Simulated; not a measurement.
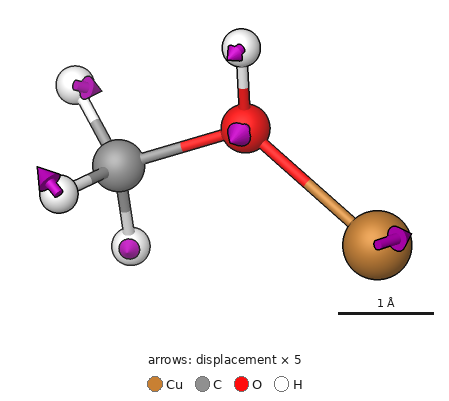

This is a relaxation of CH₄CuO (charge +1). The starting structure is drawn; purple arrows show the displacements, magnified 5 times. The two geometries are superimposed by the best rigid fit.

A ball-and-stick model, seen at a tilt.

The calculation used an electronic-structure code, RKS PBE0-D4/def2-TZVP. Settings: force threshold 0.005 eV/Å; at most 200 steps.

Q: What did the optimiser do to the structure, and how much energy did it gain?

A: The atom that moves furthest after the best rigid fit is the Cu atom (0.11 Å). Largest moves by element: Cu 0.11 Å, H 0.08 Å, O 0.08 Å, C 0.01 Å. Among the contacts that change: C–H 1.108 → 1.089 Å, Cu–O 1.908 → 1.926 Å, H–O 0.978 → 0.963 Å, C–O 1.461 → 1.452 Å. Among the angles between lasting bonds that change: Cu–O–C 124.3° → 127.5°. Over 8 accepted moves (10 points after the start) the energy falls by 0.67 kcal/mol. The largest force component goes from 0.73 to 0.0027 eV/Å. The line search rejected the trial steps at points 4, 7 of the run, counted from 0. The run took 29 s on 4 threads of Arm Neoverse N1 (shared host).
